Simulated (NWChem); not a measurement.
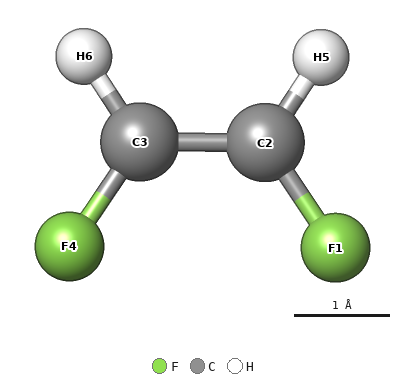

The structure as given in the input (ball-and-stick view, seen on its broad side; atoms are numbered from 1 in the order of the input).

# Run report: C2H2F2, single-point calculation (part 1 of 2)

C2H2F2, computed with SCAN/plane waves, RKS, core potentials default pseudopotentials (NWChem 7.3.0).

The geometry comes from this level: GFN2-xTB.

### The program's output
```
Northwest Computational Chemistry Package (NWChem) 7.3.0
             --------------------------------------------------------

           Job information
           ---------------

    nwchem branch   = 7.3.0
    use scalapack   = T
    input           = c2h2f2.nw
    prefix          = c2h2f2.
    data base       = ./c2h2f2.db
    status          = startup
    nproc           =        1

           Memory information
           ------------------

    heap     =     72089598 doubles =      550.0 Mbytes
    stack    =     72089595 doubles =      550.0 Mbytes
    global   =    144179200 doubles =     1100.0 Mbytes (distinct from heap & stack)
    total    =    288358393 doubles =     2200.0 Mbytes
    verify   = yes
    hardfail = no

           Directory information
           ---------------------

  0 permanent = .
  0 scratch   = .

                                NWChem Input Module
                                -------------------

                             Geometry "geometry" -> ""
                             -------------------------

 Output coordinates in a.u. (scale by  1.000000000 to convert to a.u.)

  No.       Tag          Charge          X              Y              Z
 ---- ---------------- ---------- -------------- -------------- --------------
    1 F                    9.0000     0.89337453    -0.86965019    -2.55145979
    2 C                    6.0000     1.29560273     0.76239288    -0.67093663
    3 C                    6.0000    -0.08881063     0.85523512     1.40420942
    4 F                    9.0000    -2.04501732    -0.67449817     1.85128083
    5 H                    1.0000     2.87246580     2.00942315    -1.01121961
    6 H                    1.0000     0.25156684     2.18214412     2.91319353

      Atomic Mass
      -----------

      F                 18.998400
      C                 12.000000
      H                  1.007825

 Effective nuclear repulsion energy (a.u.)     113.6076177394

            Nuclear Dipole moment (a.u.)
            ----------------------------
        X                 Y               Z
 ---------------- ---------------- ----------------
    -0.0000000000     0.0000000000    -0.0000000000

            XYZ format geometry
            -------------------
     6
 geometry
 F                     0.47275347    -0.46019910    -1.35017447
 C                     0.68560349     0.40344097    -0.35504440
 C                    -0.04699657     0.45257097     0.74307568
 F                    -1.08217664    -0.35692909     0.97965570
 H                     1.52004355     1.06334101    -0.53511441
 H                     0.13312345     1.15474102     1.54159574

 ==============================================================================
                                internuclear distances
 ------------------------------------------------------------------------------
       center one      |      center two      | atomic units |       a.u.
 ------------------------------------------------------------------------------
    2 C                |   1 F                |     2.52224  |     2.52224
    3 C                |   2 C                |     2.49629  |     2.49629
    4 F                |   3 C                |     2.52323  |     2.52323
    5 H                |   2 C                |     2.03896  |     2.03896
    6 H                |   3 C                |     2.03803  |     2.03803
 ------------------------------------------------------------------------------
                         number of included internuclear distances:          5
 ==============================================================================

 ==============================================================================
                                 internuclear angles
 ------------------------------------------------------------------------------
        center 1       |       center 2       |       center 3       |  degrees
 ------------------------------------------------------------------------------
    1 F                |   2 C                |   3 C                |   123.74
    1 F                |   2 C                |   5 H                |   113.24
    3 C                |   2 C                |   5 H                |   123.02
    2 C                |   3 C                |   4 F                |   123.69
    2 C                |   3 C                |   6 H                |   123.17
    4 F                |   3 C                |   6 H                |   113.14
 ------------------------------------------------------------------------------
                            number of included internuclear angles:          6
 ==============================================================================

          ****************************************************
          *                                                  *
          *               NWPW PSPW Calculation              *
          *                                                  *
          * [ (Grassmann/Stiefel manifold implementation)  ] *
          *                                                  *
          *      [ NorthWest Chemistry implementation ]      *
          *                                                  *
          *            version #5.10   06/12/02              *
          *                                                  *
          *    and was based upon algorithms and code        *
          *                                                  *
          ****************************************************
          ================ input data ========================
  NWCHEM_NWPW_LIBRARY set to: <[file]
 Generating 1d pseudopotential for F

 Generated formatted_filename: ./F.vpp
  NWCHEM_NWPW_LIBRARY set to: <[file]
 Generating 1d pseudopotential for C

 Generated formatted_filename: ./C.vpp
  NWCHEM_NWPW_LIBRARY set to: <[file]
 Generating 1d pseudopotential for H

 Generated formatted_filename: ./H.vpp
 random planewave guess, initial psi:c2h2f2.movecs
 -   spin, nalpha, nbeta:                    1                   12                    0

 input psi filename:./c2h2f2.movecs

 Warning - K.S. orbitals are not orthonormal. Applying Gram-Schmidt orthonormalization.
         - exact norm=0.120000E+02 norm=0.787206E+01 corrected norm=0.120000E+02 (error=0.412794E+01)

 number of processors used:         1
 processor grid           :   1 x   1
 parallel mapping         :2d-hilbert
 parallel mapping         :  balanced
 number of threads        :         1
 parallel io              :       off

 options:
      boundary conditions  = aperiodic   (version4)
      electron spin        = restricted
      exchange-correlation = SCAN
      - Meta GGA Functional

 elements involved in the cluster:
      1: F   valence charge:  7.0000  lmax=  1
             comment    : Troullier-Martins pseudopotential
             pseudpotential type            :   0
             highest angular component      :   1
             local potential used           :   1
             number of non-local projections:   1
             aperiodic cutoff radius        :  1.000
             cutoff =   1.200   1.200

      2: C   valence charge:  4.0000  lmax=  2
             pseudpotential type            :   0
             highest angular component      :   2
             local potential used           :   2
             number of non-local projections:   4
             aperiodic cutoff radius        :  1.000
             cutoff =   0.800   0.850   0.850

      3: H   valence charge:  1.0000  lmax=  1
             pseudpotential type            :   0
             highest angular component      :   1
             local potential used           :   1
             number of non-local projections:   1
             aperiodic cutoff radius        :  1.000
             cutoff =   0.800   0.800

 total charge:   0.000

 atomic composition:
     F   :    2     C   :    2     H   :    2

 number of electrons: spin up=    12 (  12 per task)  down=    12 (  12 per task) (Fourier space)
 number of orbitals : spin up=    12 (  12 per task)  down=    12 (  12 per task) (Fourier space)

 supercell:
      cell_name:  cell_default
      lattice:    a1=<  17.000   0.000   0.000 >
                  a2=<   0.000  17.000   0.000 >
                  a3=<   0.000   0.000  17.000 >
      reciprocal: b1=<   0.370   0.000   0.000 >
                  b2=<   0.000   0.370   0.000 >
                  b3=<   0.000   0.000   0.370 >
      lattice:    a=      17.000 b=     17.000 c=      17.000
                  alpha=  90.000 beta=  90.000 gamma=  90.000
                  omega=      4913.0

      density cutoff= 20.000  fft= 36x 36x 36(    10432 waves    10432 per task)
      wavefnc cutoff= 10.000  fft= 36x 36x 36(     3721 waves     3721 per task)

 technical parameters:
      time step=      5.80     fictitious mass=  400000.0
      tolerance=0.100E-06 (energy)   0.100E-06 (density)
      maximum iterations =      1000 (   10 inner    100 outer )

 Kohn-Sham scf parameters:
      Kohn-Sham algorithm  = conjugate gradient
      Kohn-Sham iterations =   5 (  1 outer)
      SCF algorithm        = Anderson density mixing
      SCF mixing type      = density
      SCF mixing parameter = 0.2500
      Kerker damping       = 0.0000

== Energy Calculation ==

          ======== Kohn-Sham scf iteration (density) =========
    iter.           Energy         DeltaE       DeltaRho        DeltaV
    ---------------------------------------------------------------------
       1  -0.13369929757E+02   -0.40570E+02    0.14070E+00    0.56281E+00
       2  -0.25719509660E+02   -0.12350E+02    0.15286E+00    0.61146E+00
       3  -0.30414969051E+02   -0.46955E+01    0.51897E-01    0.53170E+00
       4  -0.38762110906E+02   -0.83471E+01    0.49370E-02    0.70777E+00
       5  -0.41057019226E+02   -0.22949E+01    0.15393E+00    0.11216E+01
       6  -0.47571711701E+02   -0.65147E+01    0.11387E+00    0.12533E+01
       7  -0.47121921411E+02    0.44979E+00    0.26430E+00    0.10572E+01
       8  -0.53140589062E+02   -0.60187E+01    0.49570E+00    0.62142E+00
       9  -0.55724815237E+02   -0.25842E+01    0.86798E-01    0.12453E+00
      10  -0.56412422232E+02   -0.68761E+00    0.16475E-01    0.52995E-01
      11  -0.56492890194E+02   -0.80468E-01    0.44513E-01    0.30060E-01
      12  -0.56527425380E+02   -0.34535E-01    0.76408E-02    0.60585E-02
      13  -0.56531911504E+02   -0.44861E-02    0.13517E-02    0.21945E-02
      14  -0.56534307774E+02   -0.23963E-02    0.15006E-02    0.72212E-03
      15  -0.56535286335E+02   -0.97856E-03    0.14188E-03    0.26022E-03
      16  -0.56535933418E+02   -0.64708E-03    0.70935E-04    0.91954E-04
      17  -0.56535994154E+02   -0.60736E-04    0.22831E-04    0.32728E-04
      18  -0.56536059980E+02   -0.65825E-04    0.15206E-04    0.70834E-05
      19  -0.56536071275E+02   -0.11295E-04    0.21449E-06    0.36979E-06
      20  -0.56536073821E+02   -0.25462E-05    0.16735E-06    0.17032E-06
      21  -0.56536073625E+02    0.19613E-06    0.15319E-07    0.61276E-07
      22  -0.56536074848E+02   -0.12227E-05    0.22233E-07    0.31956E-07
      23  -0.56536074624E+02    0.22394E-06    0.33220E-08    0.13288E-07
      24  -0.56536075311E+02   -0.68691E-06    0.28680E-08    0.78498E-08
      25  -0.56536074947E+02    0.36374E-06    0.12669E-08    0.50677E-08
      26  -0.56536074903E+02    0.43820E-07    0.89862E-09    0.35945E-08
  *** energy going up. iteration not terminated
  *** tolerance ok. iteration terminated

==  Summary Of Results  ==

 number of electrons: spin up=   12.00000  down=   12.00000 (real space)

 total     energy    :  -0.5653607490E+02 (   -0.94227E+01/ion)
 total orbital energy:  -0.1540953294E+02 (   -0.12841E+01/electron)
 hartree   energy    :   0.1081331619E+03 (    0.90111E+01/electron)
 exc-corr  energy    :  -0.1247219285E+02 (   -0.10393E+01/electron)
 ion-ion   energy    :   0.6254454235E+02 (    0.10424E+02/ion)

 kinetic (planewave) :   0.3217687488E+02 (    0.26814E+01/electron)
 V_local (planewave) :  -0.2543301421E+03 (   -0.21194E+02/electron)
 V_nl    (planewave) :   0.7411680879E+01 (    0.61764E+00/electron)
 V_Coul  (planewave) :   0.2162663238E+03 (    0.18022E+02/electron)
 V_xc.   (planewave) :  -0.1942874493E+02 (   -0.16191E+01/electron)
 Virial Coefficient  :  -0.1556424684E+01

 orbital energies:
    -0.1975026E+00 (  -5.374eV)
    -0.2937981E+00 (  -7.995eV)
    -0.3208934E+00 (  -8.732eV)
    -0.3790087E+00 ( -10.313eV)
    -0.4244282E+00 ( -11.549eV)
    -0.4285210E+00 ( -11.661eV)
    -0.5003641E+00 ( -13.616eV)
    -0.5149140E+00 ( -14.012eV)
    -0.6160006E+00 ( -16.762eV)
    -0.7668113E+00 ( -20.866eV)
    -0.1625601E+01 ( -44.235eV)
    -0.1636924E+01 ( -44.543eV)

 Total PSPW energy     :  -0.5653607490E+02

=== Spin Contamination ===

 <Sexact^2> =    0.0000000000000000
 <S^2>      =    0.0000000000000000

== Center of Charge ==
```

Cost: the NWChem run behind this (6 atoms in its input) took 81 s of wall time on one thread of Intel Xeon 6975P-C (Granite Rapids). Command: `nwchem c2h2f2.nw > c2h2f2.out`. The host was shared, so the time is rough.
